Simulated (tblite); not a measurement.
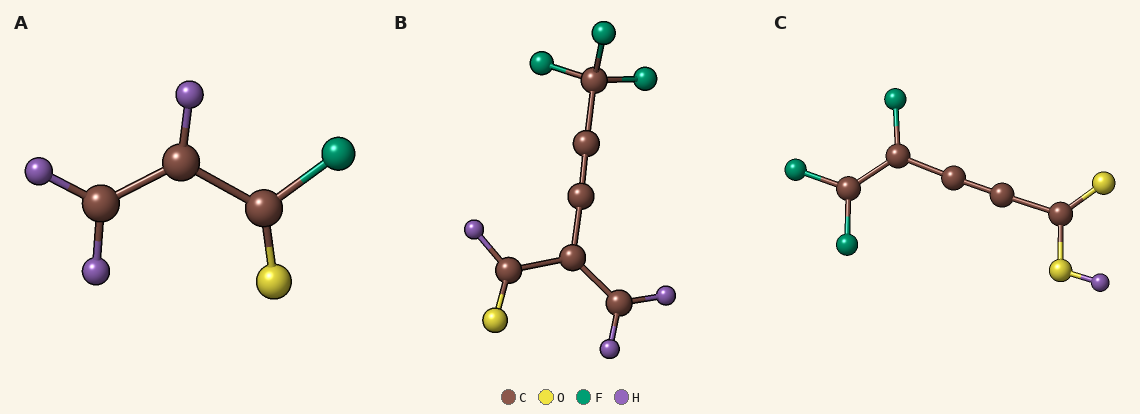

The picture comes from a calculation with tblite.

Which panel belongs to which SMILES?
(1) C=C(C#CC(F)(F)F)C=O
(2) C=CC(=O)F
(3) O=C(O)C#CC(F)=C(F)F

Answer. A is (2), B is (1), C is (3).

Time and hardware: 3 timed runs behind this (inputs of 8 to 13 atoms) needed 0.08 to 0.37 s of wall time each, on one thread of Arm Neoverse V1 or Arm Neoverse V2. The hosts were shared with other jobs, which can slow a run.
